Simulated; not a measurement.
## A hypothetical structure for NaYMo2

This structure for NaYMo2 is made up. Its elements were placed in a known structure type with a cell scaled to their sizes. What cell does the guess relax to, and how far off was it?

Main program and level: unnamed code; DFT, PBE, plane-wave PAW, files of the set soft_1, scalar-relativistic, no spin, cell and ions relaxed at zero pressure; PAW set soft_1.

### 1. The starting structure

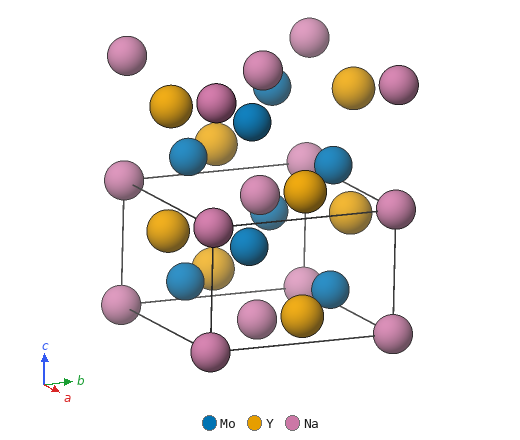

Start, viewed slightly off an axis; molybdenum blue, yttrium orange, sodium pink. 1×1×2 cells are drawn. Some periodic images of atoms are drawn too.

As a file:

```cif
data_structure
_symmetry_space_group_name_H-M 'P-42_1m'
_symmetry_Int_Tables_number 113
_cell_length_a 6.6860
_cell_length_b 6.6860
_cell_length_c 4.2320
_cell_angle_alpha 90.000
_cell_angle_beta 90.000
_cell_angle_gamma 90.000
_cell_volume 189.18
loop_
_atom_site_label
_atom_site_type_symbol
_atom_site_symmetry_multiplicity
_atom_site_Wyckoff_symbol
_atom_site_fract_x
_atom_site_fract_y
_atom_site_fract_z
_atom_site_occupancy
Mo1 Mo 4 e 0.29910 0.20090 0.27250 1
Y1 Y 2 c 0.00000 0.50000 0.21660 1
Na1 Na 2 a 0.50000 0.50000 0.00000 1
```

### 2. Relaxation of the guess

The guessed cell has no reason to be at equilibrium. It is relaxed with the atoms, within the space group of the guess.

Contents of input.yaml:

```yaml
crystal:
  lattice:
    - [6.686, 0.0, 0.0]
    - [0.0, 6.686, 0.0]
    - [0.0, 0.0, 4.232]
  atoms:
    - { symbol: Mo, position: [0.2991, 0.2009, 0.2725] }
    - { symbol: Mo, position: [0.2009, 0.7009, 0.7275] }
    - { symbol: Mo, position: [0.7991, 0.2991, 0.7275] }
    - { symbol: Mo, position: [0.7009, 0.7991, 0.2725] }
    - { symbol: "Y", position: [0.0, 0.5, 0.2166] }
    - { symbol: "Y", position: [0.5, 0.0, 0.7834] }
    - { symbol: Na, position: [0.5, 0.5, 0.0] }
    - { symbol: Na, position: [0.0, 0.0, 0.0] }
kpoints:
  mp_grid: { grid: [4, 4, 6] }
scf:
  occupations: { method: fermi_dirac, width: 0.05 }
hamiltonian:
  xc: pbe
  pseudopotentials: { kind: paw, paw: { folder: soft_1 } }
relax:
  f_tol: 0.015
  max_steps: 70
  cell: {}
output:
  forces: true
  stress: true
```

Command:

```console
$ dft run input.yaml --threads 4 --pin off --max-ram 10240MiB --backend cpu --events-out ev --progress --plain --runs-dir out
```

Numbers of over 12 decimals in the logs are rounded to 6 here.

Log:

```text
Engine: dft, x86_64-unknown-linux-gnu
Pseudopotentials: kind: paw
Pseudopotential: Mo, paw, valence charge 14, recommended cutoff 420 eV (normal), soft_1/Mo.paw
Pseudopotential: Y, paw, valence charge 11, recommended cutoff 420 eV (normal), soft_1/Y.paw
Pseudopotential: Na, paw, valence charge 9, recommended cutoff 420 eV (normal), soft_1/Na.paw
Functional definition: PBE
  parameter kappa = 0.804
  parameter beta = 0.066725
  exchange = pbe_x(kappa = kappa, mu = beta*pi^2/3)
  correlation = pbe_c(beta = beta)
Crystal: 8 atoms, lattice volume = 189.181 Å³
Basis set: ecut = 420 eV, 3663 PW (Γ), exchange–correlation on 90×90×60 points (8 copies of the dense FFT grid, shifted against one another)
Bands: 58, of which v1, the nominal top of the filled ones, is band 48 counted from 1 (47 counted from 0)
Symmetry: 8 space group operations
Space group: P-421m (ITA 113), of the structure as read, at distance tolerance 5.7e-5 Å
k-points: 24 of 96 (time reversal used)
Non-local potential: Mo, projectors of the file, l = 0: 3, l = 1: 2, l = 2: 2, l = 3: 1
Non-local potential: Y, projectors of the file, l = 0: 3, l = 1: 2, l = 2: 2, l = 3: 1
Non-local potential: Na, projectors of the file, l = 0: 3, l = 1: 2, l = 2: 1
PAW form: soft (Blöchl's): semilocal exchange-correlation on the pseudo side does not see the compensation charge
PAW one-centre angular grid: Mo, 590 points (default); XC on 64 Gauss nodes
PAW one-centre angular grid: Y, 590 points (default); XC on 64 Gauss nodes
PAW one-centre angular grid: Na, 110 points (default); XC on 64 Gauss nodes
Initial density: superposition of atomic densities (chi_scale 0.1, normalization cell, long waves kept (reshape's long-wave potential 0.00 eV rms))
Initial wavefunctions: pseudopotential atomic-orbital guess
Functional: x = pbe(κ = 0.804, μ = 0.219515), c = pbe(β = 0.066725)
SCF iter   1: F=—  HF=-30492.001609 eV  |F-HF|=—  |Δ(HF+E_count)|=         —  Δρ=1.55e-1  dr2=1.05e2  ethr=3.10e-3  ⟨swp⟩=6.0  Hψ=4614  notcnv=0
preconditioner: auto → Kerker (q_TF=auto, 2.437 Å⁻¹)  [metal: Δε(μ)=0.006 eV  Ē_g=2.742 eV  σ=0.050 eV  W_gap=0.03  n_scr=46 (ndim 8)  ℏωp=15.3 eV  f_vac=0.000  D(μ)=7.47/eV (n_scr^D=66)]
SCF iter   2: F=—  HF=-30477.509805 eV  |F-HF|=—  |Δ(HF+E_count)|=    1.45e1  Δρ=4.25e-2  dr2=7.89e0  ethr=3.10e-3  ⟨swp⟩=3.2  Hψ=3644  notcnv=0  defer=1
SCF iter   3: F=—  HF=-30476.384501 eV  |F-HF|=—  |Δ(HF+E_count)|=    1.13e0  Δρ=1.08e-2  dr2=2.40e-1  ethr=3.10e-3  ⟨swp⟩=2.6  Hψ=2082  notcnv=0
SCF iter   4: F=—  HF=-30476.350895 eV  |F-HF|=—  |Δ(HF+E_count)|=   3.36e-2  Δρ=3.67e-3  dr2=2.98e-2  ethr=2.50e-4  ⟨swp⟩=2.8  Hψ=2813  notcnv=0
SCF iter   5: F=—  HF=-30476.344192 eV  |F-HF|=—  |Δ(HF+E_count)|=   6.70e-3  Δρ=1.12e-3  dr2=3.33e-3  ethr=3.11e-5  ⟨swp⟩=2.2  Hψ=1833  notcnv=0
SCF iter   6: F=—  HF=-30476.343598 eV  |F-HF|=—  |Δ(HF+E_count)|=   5.94e-4  Δρ=5.26e-4  dr2=5.81e-4  ethr=3.46e-6  ⟨swp⟩=2.2  Hψ=1777  notcnv=0
SCF iter   7: F=—  HF=-30476.343434 eV  |F-HF|=—  |Δ(HF+E_count)|=   1.64e-4  Δρ=1.26e-4  dr2=4.11e-5  ethr=6.05e-7  ⟨swp⟩=2.1  Hψ=1969  notcnv=0
SCF iter   8: F=—  HF=-30476.343409 eV  |F-HF|=—  |Δ(HF+E_count)|=   2.51e-5  Δρ=4.15e-5  dr2=3.03e-6  ethr=4.28e-8  ⟨swp⟩=2.1  Hψ=1914  notcnv=0
SCF iter   9: F=—  HF=-30476.343409 eV  |F-HF|=—  |Δ(HF+E_count)|=   1.14e-7  Δρ=1.78e-5  dr2=4.08e-7  ethr=3.15e-9  ⟨swp⟩=2.8  Hψ=2558  notcnv=0
SCF iter  10: F=-30476.343409 eV  HF=-30476.343409 eV  |F-HF|=2.29e-9  |Δ(HF+E_count)|=   1.63e-8  Δρ=2.84e-6  dr2=1.48e-8  ethr=1.04e-10  ⟨swp⟩=4.2  Hψ=4271  notcnv=0
SCF 1 converged in 10 iterations: F = -30476.343409 eV  dr2 = 1.48e-8
  greatest PAW one-centre occupation: 0.999 electrons in one spin orbital (limit 2), on the Na atom at site 7 (counted from 0), in its partial waves of l = 0
relax step   1: F+E_penalty+E_count = -30476.34340899 eV  Δ(F+E_penalty+E_count) = +0.000e0 eV  max|allowed force component| = 1.751e0 eV/Å  Δτ_max = 0.0000 Å  P = -0.547 GPa  Ω = 189.181 Å³  (10 SCF iters, dr2 threshold 1.00e-7 eV, accepted)
[... from here on, the SCF cycles and remarks between the steps are left out ...]
relax step   2: F+E_penalty+E_count = -30477.98563381 eV  Δ(F+E_penalty+E_count) = -1.642e0 eV  max|allowed force component| = 1.728e0 eV/Å  Δτ_max = 0.1990 Å  P = -1.079 GPa  Ω = 184.281 Å³  energy of the carried Pulay correction = +3.405e-4 eV  (7 SCF iters, dr2 threshold 8.00e-7 eV, accepted)
relax step   3: F+E_penalty+E_count = -30479.27022122 eV  Δ(F+E_penalty+E_count) = -1.285e0 eV  max|allowed force component| = 1.661e0 eV/Å  Δτ_max = 0.1950 Å  P = -0.688 GPa  Ω = 179.656 Å³  energy of the carried Pulay correction = +6.761e-4 eV  (7 SCF iters, dr2 threshold 8.00e-7 eV, accepted)
relax step   4: F+E_penalty+E_count = -30480.69332539 eV  Δ(F+E_penalty+E_count) = -1.423e0 eV  max|allowed force component| = 2.009e0 eV/Å  Δτ_max = 0.1953 Å  P = -0.434 GPa  Ω = 174.637 Å³  energy of the carried Pulay correction = +1.057e-3 eV  (7 SCF iters, dr2 threshold 8.00e-7 eV, accepted)
[...]
relax step   9: F+E_penalty+E_count = -30486.43685064 eV  Δ(F+E_penalty+E_count) = -8.010e-1 eV  max|allowed force component| = 8.739e-1 eV/Å  Δτ_max = 0.0640 Å  P = +1.478 GPa  Ω = 156.662 Å³  energy of the carried Pulay correction = +2.585e-3 eV  (6 SCF iters, dr2 threshold 8.00e-7 eV, accepted)
relax step  10: F+E_penalty+E_count = -30487.20895530 eV  Δ(F+E_penalty+E_count) = -7.721e-1 eV  max|allowed force component| = 9.260e-1 eV/Å  Δτ_max = 0.0382 Å  P = +2.200 GPa  Ω = 154.341 Å³  energy of the carried Pulay correction = +2.804e-3 eV  (6 SCF iters, dr2 threshold 8.00e-7 eV, accepted)
relax step  11: F+E_penalty+E_count = -30487.84681376 eV  Δ(F+E_penalty+E_count) = -6.379e-1 eV  max|allowed force component| = 3.662e-1 eV/Å  Δτ_max = 0.0675 Å  P = +1.386 GPa  Ω = 154.050 Å³  energy of the carried Pulay correction = +2.832e-3 eV  (6 SCF iters, dr2 threshold 8.00e-7 eV, accepted)
relax step  12: F+E_penalty+E_count = -30488.09706341 eV  Δ(F+E_penalty+E_count) = -2.502e-1 eV  max|allowed force component| = 8.510e-2 eV/Å  Δτ_max = 0.0576 Å  P = +0.080 GPa  Ω = 155.129 Å³  energy of the carried Pulay correction = +2.729e-3 eV  (6 SCF iters, dr2 threshold 8.00e-7 eV, accepted)
relax step  13: F+E_penalty+E_count = -30488.09928508 eV  Δ(F+E_penalty+E_count) = -2.222e-3 eV  max|allowed force component| = 3.168e-2 eV/Å  Δτ_max = 0.1367 Å  P = +0.570 GPa  Ω = 154.537 Å³  energy of the carried Pulay correction = +2.785e-3 eV  (6 SCF iters, dr2 threshold 8.00e-7 eV, accepted)
relax step  14: F+E_penalty+E_count = -30488.11412722 eV  Δ(F+E_penalty+E_count) = -1.484e-2 eV  max|allowed force component| = 2.726e-2 eV/Å  Δτ_max = 0.1242 Å  P = -0.095 GPa  Ω = 155.321 Å³  energy of the carried Pulay correction = +2.711e-3 eV  (6 SCF iters, dr2 threshold 8.00e-7 eV, accepted)
relax step  15: F+E_penalty+E_count = -30488.11578845 eV  Δ(F+E_penalty+E_count) = -1.661e-3 eV  max|allowed force component| = 8.320e-4 eV/Å  Δτ_max = 0.0245 Å  P = -0.025 GPa  Ω = 155.284 Å³  energy of the carried Pulay correction = +2.715e-3 eV  (6 SCF iters, dr2 threshold 1.50e-7 eV, accepted)
relax step  16: F+E_penalty+E_count = -30488.12589002 eV  Δ(F+E_penalty+E_count) = -1.010e-2 eV  max|allowed force component| = 9.288e-4 eV/Å  Δτ_max = 0.0000 Å  P = +0.119 GPa  Ω = 155.284 Å³  stress off target by 4.14e-1 GPa  SCF on the basis re-selected at this cell (its energy is not comparable with the rows above)  (7 SCF iters)
relax step  17: F+E_penalty+E_count = -30488.12644862 eV  Δ(F+E_penalty+E_count) = -5.586e-4 eV  max|allowed force component| = 1.102e-4 eV/Å  Δτ_max = 0.0031 Å  P = +0.006 GPa  Ω = 155.459 Å³  energy of the carried Pulay correction = -1.910e-5 eV  (6 SCF iters, dr2 threshold 4.29e-7 eV, accepted)
relax step  18: F+E_penalty+E_count = -30488.12646692 eV  Δ(F+E_penalty+E_count) = -1.829e-5 eV  max|allowed force component| = 1.151e-4 eV/Å  Δτ_max = 0.0000 Å  P = +0.006 GPa  Ω = 155.459 Å³  stress off target by 2.76e-2 GPa  SCF on the basis re-selected at this cell (its energy is not comparable with the rows above)  (8 SCF iters)
basis re-selected at this cell: Δ(F+E_penalty+E_count) = -1.829e-5 eV, ΔP = -0.000 GPa vs the last step (what re-selecting the basis moved, of the pressure what is left beyond the Pulay correction that the steps carried, after the strain that the cell walked since its last selection, with what the two solves' SCF thresholds leave and, on support functions, any second-order correction that the steps lacked; it is no m [...]
SCF converged after 8 iterations
Free energy (F): -30488.126467 eV
Harris-Foulkes:  -30488.126467 eV  (|F-HF|=0.00e0)
Internal energy: -30488.082390 eV  (E = F + TS)
E sigma→0 (E₀):  -30488.104428 eV
Entropy (-TS):   -0.044077 eV (-5.510 meV/atom)
Fermi energy:    13.485948 eV
--- Per-component energies (eV) ---
  E_band       = -1012.082927
  E_kinetic    = 2547.021385
  E_local      = -7653.174353  (includes V_loc(G=0)·N_el)
  E_nonlocal   = 1213.434944
  E_hartree    = 2588.478590
  E_xc         = -1133.263633
  E_vxc        = -1381.028941  (∫ρ·V_xc dr)
  E_paw        = -19067.358493  (= ΣΔE_a)
  E_vpaw       = -915.293400  (= ΣTr[D̂ρ^β])
  E_aug_tail   = 0.000260  (compensation charges beyond the density's cutoff)
  E_ewald      = -8983.221090
  E_smearing   = -0.044077  (= −TS)
  E_closure    = 0.000000  (closes the sum)
  Σ components = -30488.126467   (vs F -30488.126467, Δ=0.00e0)
--- Forces (eV/Å), atoms counted from 1 ---
  atom   1  Mo    -0.00011512     0.00011512    -0.00009166
  atom   2  Mo     0.00011512     0.00011512     0.00009166
  atom   3  Mo    -0.00011512    -0.00011512     0.00009166
  atom   4  Mo     0.00011512    -0.00011512    -0.00009166
  atom   5  Y      0.00000000     0.00000000     0.00004825
  atom   6  Y     -0.00000000    -0.00000000    -0.00004825
  atom   7  Na    -0.00000000     0.00000000     0.00000000
  atom   8  Na     0.00000000     0.00000000     0.00000000
  max |Σ_I F_I| component: 1.04e-17 eV/Å
--- Stress (GPa, compression-positive) ---
       -0.004332       0.000000      -0.000000
        0.000000      -0.004332      -0.000000
       -0.000000      -0.000000       0.027642
  P = ⅓ Tr σ = 0.0063 GPa (0.063 kbar)
--- Relaxed structure (16 steps of the walk, 16 accepted, 2 SCFs on fresh bases) ---
  F+E_penalty+E_count = -30488.12646692 eV   max|allowed force component| = 1.151e-4 eV/Å   (the final SCF, on the basis selected at the relaxed cell)
  cell:  # Å, volume = 155.4593 Å³
    - [5.538329, 0, 0.0]
    - [0, 5.538329, 0]
    - [0.0, 0, 5.068264]
  atoms:
    - { symbol: Mo, position: [0.234478, 0.265522, 0.500002] }
    - { symbol: Mo, position: [0.265522, 0.765522, 0.499998] }
    - { symbol: Mo, position: [0.734478, 0.234478, 0.499998] }
    - { symbol: Mo, position: [0.765522, 0.734478, 0.500002] }
    - { symbol: Y, position: [-5.837762220980878e-19, 0.5, -1.9310221571925217e-6] }
    - { symbol: Y, position: [0.5, -1.522277579151611e-18, 1.000002] }
    - { symbol: Na, position: [0.5, 0.5, 2.638771828119257e-18] }
    - { symbol: Na, position: [-5.837762220980884e-19, -1.5222775791516115e-18, 2.638771828119257e-18] }
```

Wall time 51 s (4 threads of Intel Xeon Platinum 8559C (Emerald Rapids), shared host); peak memory 0.66 GiB.

Step by step:

```tsv
step	energy less that of the first step (eV)	largest force component (eV/Å)	pressure (GPa)	volume (Å³)
1	0.0000	1.7508	-0.55	189.18
2	-1.6422	1.7278	-1.08	184.28
3	-2.9268	1.6609	-0.69	179.66
4	-4.3499	2.0090	-0.43	174.64
5	-6.0115	1.7211	-1.03	170.37
6	-7.5808	1.3599	-1.34	166.08
7	-8.6070	0.6913	-0.24	161.41
8	-9.2925	0.6913	1.31	157.94
9	-10.0934	0.8739	1.48	156.66
10	-10.8655	0.9260	2.20	154.34
11	-11.5034	0.3662	1.39	154.05
12	-11.7537	0.0851	0.08	155.13
13	-11.7559	0.0317	0.57	154.54
14	-11.7707	0.0273	-0.10	155.32
15	-11.7724	0.0008	-0.02	155.28
16*	-11.7825	0.0009	0.12	155.28
17	-11.7830	0.0001	0.01	155.46
18*	-11.7831	0.0001	0.01	155.46
```

Relaxation steps marked * repeat the geometry before them on a plane-wave basis chosen anew for their cell, so energy and pressure can jump there.

Forces are held to the 8 operations that the run works with; a distortion that breaks them can't arise in this run.

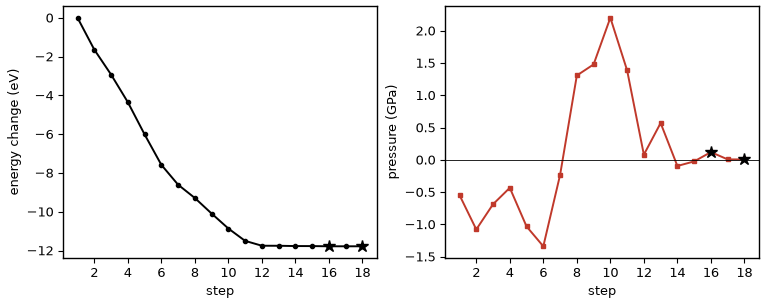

Energy and pressure along the relaxation. Stars mark steps on a basis chosen anew.

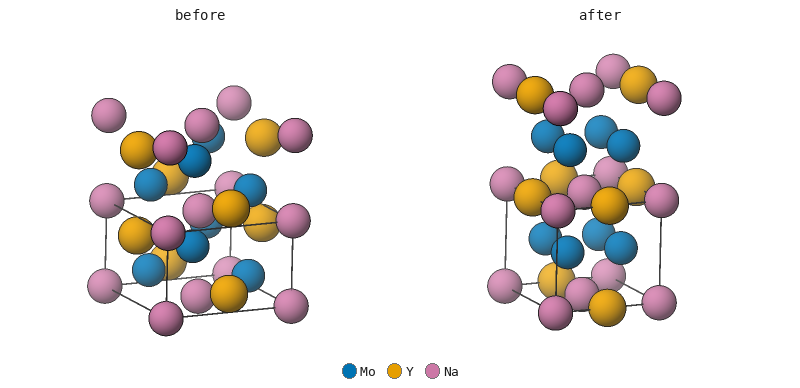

Before and after, at one scale.

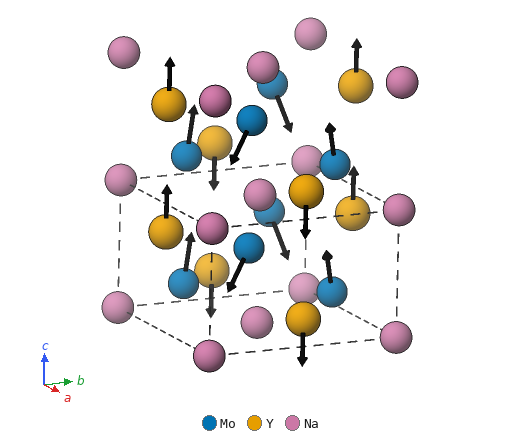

Displacements in the relaxation, scaled, measured against the changing cell; the longest in the cell stands for 1.26 Å. 1×1×2 cells are drawn. Some periodic images of atoms are drawn too.

```tsv
cell as run	before	after	change
a (Å)	6.686	5.538	-17.2 %
b (Å)	6.686	5.538	-17.2 %
c (Å)	4.232	5.068	+19.8 %
volume (Å³/atom)	23.65	19.43	-17.8 %
```

The atoms that moved most (Å, as changes of fractional coordinates times the final cell):

```tsv
atom	dx	dy	dz	length
Mo2	0.358	0.358	-1.153	1.259
Mo3	-0.358	-0.358	-1.153	1.259
Mo1	-0.358	0.358	1.153	1.259
Mo4	0.358	-0.358	1.153	1.259
Y6	0.000	0.000	1.098	1.098
Y5	0.000	0.000	-1.098	1.098
```

The relaxed structure:

```cif
data_structure
_symmetry_space_group_name_H-M 'P 1'
_symmetry_Int_Tables_number 1
_cell_length_a 5.5383
_cell_length_b 5.5383
_cell_length_c 5.0683
_cell_angle_alpha 90.000
_cell_angle_beta 90.000
_cell_angle_gamma 90.000
_cell_volume 155.46
loop_
_atom_site_label
_atom_site_type_symbol
_atom_site_fract_x
_atom_site_fract_y
_atom_site_fract_z
_atom_site_occupancy
Mo1 Mo 0.23448 0.26552 0.50000 1
Mo2 Mo 0.26552 0.76552 0.50000 1
Mo3 Mo 0.73448 0.23448 0.50000 1
Mo4 Mo 0.76552 0.73448 0.50000 1
Y5 Y 0.00000 0.50000 0.00000 1
Y6 Y 0.50000 0.00000 0.00000 1
Na7 Na 0.50000 0.50000 0.00000 1
Na8 Na 0.00000 0.00000 0.00000 1
```

This step gave:

| Property | Result |
| --- | --- |
| free energy | -30488.1265 eV |
| energy at zero smearing | -30488.1044 eV |
| smearing term TS | 0.04408 eV |
| Fermi energy | 13.49 eV |
| electrons | 96 |
| symmetry operations | 8 |
| pressure | 0.006326 GPa |

Shortest distances by pair of elements, guess and relaxed (not always the same contact):

```tsv
pair	guess (Å)	relaxed (Å)
Na–Y	3.466	2.769
Mo–Mo	3.799	2.774
Mo–Y	2.809	3.130
Mo–Na	2.671	3.205
Na–Na	4.232	3.916
```

The relaxation ends with a largest force component of 1.2e-4 eV/Å and a pressure of 0.01 GPa.

### 3. Results

```yaml
space_group_relaxed: P4/mbm
conventional_cell: a = 5.538, b = 5.538, c = 5.068 Å; α = 90.0°, β = 90.0°, γ = 90.0°
volume_per_atom: 19.43 Å³ (guess 23.65)
```

What this shows: NaYMo2 relaxes to P4/mbm with a = 5.538, b = 5.538 and c = 5.068 Å. The guessed volume was 22 % too large. The symmetry rose from P-42_1m to P4/mbm, so the distortion of the structure type doesn't survive with these elements. Mesh and cutoff weren't tested. A vector of the cell changed its length by 20 %, more than the volume shows. No dispersion term is used, so weakly bound directions may come out too long. The runs have no spin, and magnetism wasn't tested. Nothing here tests whether the compound is stable against decomposition.

[Logs are printed without paths, hosts, clocks, repeated set-up lines and the standing remarks that a program may print on its own settings, such as how far it seeks lower states.]

[Hosts, paths, dates, database ids (printed as entryN), source tags and the programs' standing remarks are cut or masked in the printed files.]
